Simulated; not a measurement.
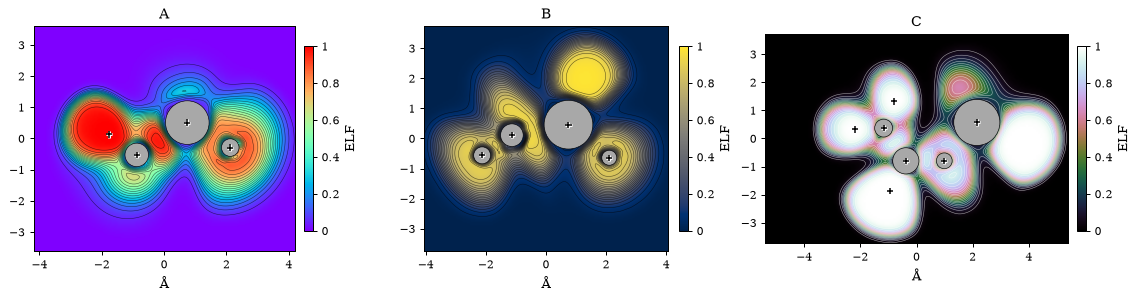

The electron localisation function of 3 systems, each on a plane through atoms (crosses mark nuclei in the plane; grey discs cover the cores).

These are results of an electronic-structure code, isolated molecule in a Gaussian basis; Kohn-Sham density functional theory, functional PBE0, not measurements.

System 1: BGeH6NO (SMILES NB[O][GeH3]), the plane of atoms N3, B1 and H7. Geometry: B3LYP-D3(BJ)/def2-SVP.

```xyz
10

B    -2.3499   -0.0624   -3.4531
Ge   -0.3754   -0.3867   -1.3899
N    -2.8421    1.1713   -2.9825
O    -1.3259   -0.7539   -2.8645
H    -2.4760    1.6790   -2.1852
H    -3.5969    1.6535   -3.4534
H    -2.8615   -0.5470   -4.4386
H     0.0916    1.0861   -1.4370
H     0.8176   -1.3522   -1.4231
H    -1.2653   -0.6243   -0.1523
```

System 2: CH4FOSi (charge −1), the plane of atoms C1, Si4 and O3. Geometry: BLYP-D3(BJ)/def2-SVPD.

```tsv
atom	x (Å)	y (Å)	z (Å)
C	0.1886	0.2645	0.6553
F	2.0494	-0.7873	-1.1551
O	-0.6194	-1.5566	-1.5986
Si	0.3705	-0.3941	-1.1433
H	0.9434	1.0499	0.8730
H	-0.8203	0.7004	0.8077
H	0.3172	-0.5564	1.3903
H	0.4115	0.8592	-2.0214
```

System 3: CHAlFO (SMILES O=[C-][AlH][F]) (charge −1, triplet), the plane of atoms C1, Al2 and F3. Geometry: B3LYP-D3(BJ)/def2-SVPD; the highest occupied orbital lies above zero, a sign that basis and functional describe the outermost electron poorly.

```xyz
5

C    -0.6085    0.7255    0.7885
Al   -0.6039   -0.7629   -0.4151
F    -0.7695   -2.4745   -0.1021
O    -0.8563    1.2932    1.8285
H     0.2851   -0.5441   -1.7254
```

### Match each panel to its system.

Panel A is system 2, CH4FOSi: the plane holds C, O, Si and H. Si–O (1.59 Å): the ELF peaks at about 0.80 between the atoms, as expected for a polar covalent bond. Panel B is system 3, CHAlFO: the plane holds C, Al, F and O. C–O (1.21 Å): the ELF peaks at about 0.85 between the atoms; a short, multiple covalent bond. Panel C is system 1, BGeH6NO: the plane holds B, Ge, N, O and H. B–O (1.37 Å): the ELF peaks at about 0.90 between the atoms; a polar covalent bond.

Run times: 3 timed runs behind this (inputs of 5 to 10 atoms) took 6.3 to 25 s of wall time each, on 1 to 2 threads of Intel Xeon at 2.5 GHz (Skylake/Cascade Lake). Launch command of the longest: `dft run input.yaml --threads 1 --pin off --max-ram 2610MiB --events-out events.jsonl --progress --plain --runs-dir runs`. The hosts were shared, and the program was a development build.
